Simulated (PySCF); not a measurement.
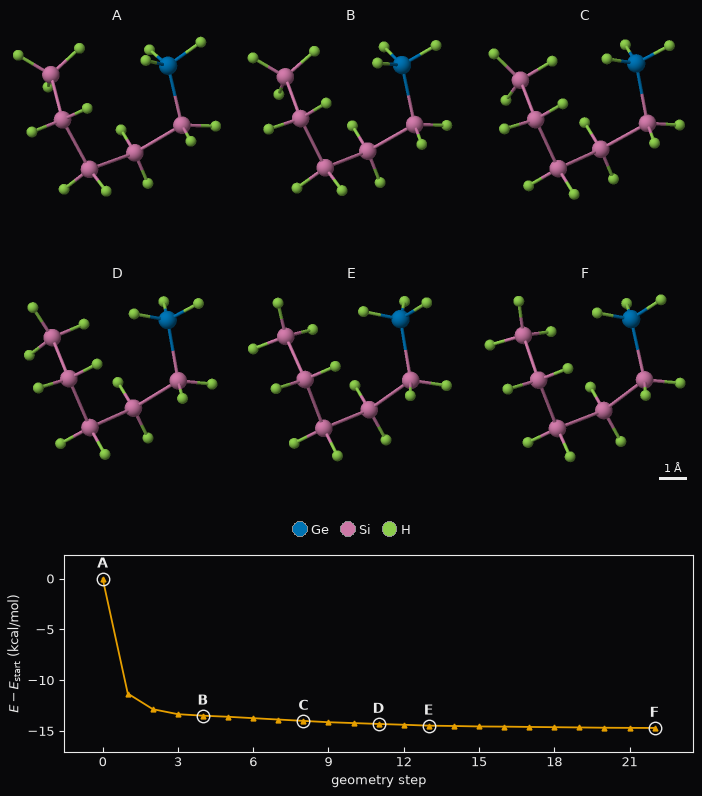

Frames of a relaxation of GeSi5H14, marked on the history of the run. The picture is a ball-and-stick view, seen face on.

The start comes from GFN2-xTB. Its atoms were then displaced at random by about 0.03 Å.

All numbers below come from PBE0-D3(BJ)/def2-SVP geometry optimisation, gas phase (PySCF). 

**What happens along the run?**

The largest moves after the best rigid fit, 1.39 Å, are those of H atoms. By element the largest moves are H 1.39 Å, Si 0.34 Å, Ge 0.27 Å. Among the contacts that change: Si–Si 2.461 → 2.346 Å, H–Si 1.386 → 1.497 Å, Ge–H 1.437 → 1.540 Å, Si–Si 2.290 → 2.347 Å. Among the angles between lasting bonds that change: Si–Si–Si 117.4° → 108.3°, Si–Si–H 116.7° → 110.5°, Si–Si–H 115.6° → 109.8°. Among other motions, groups turn about Si–Si by about 50°. After 22 geometry steps the energy has fallen by 14.7 kcal/mol. From step 0 to 4: an H atom moves most (0.31 Å), energy −13.5 kcal/mol. From step 4 to 8: an H atom moves most (0.51 Å), energy −0.51 kcal/mol. From step 8 to 11: an H atom moves most (0.41 Å), energy −0.30 kcal/mol. From step 11 to 13: an H atom moves most (0.62 Å), energy −0.17 kcal/mol. From step 13 to 22: an H atom moves most (0.46 Å), energy −0.23 kcal/mol.

Time and hardware: the PBE0-D3(BJ)/def2-SVP geometry optimisation behind this (20 atoms in its input) took 6.9 min of wall time on 2 threads of Intel Xeon Platinum 8259CL, with a peak memory of 1.1 GiB. The host was shared with other jobs, which can slow a run.
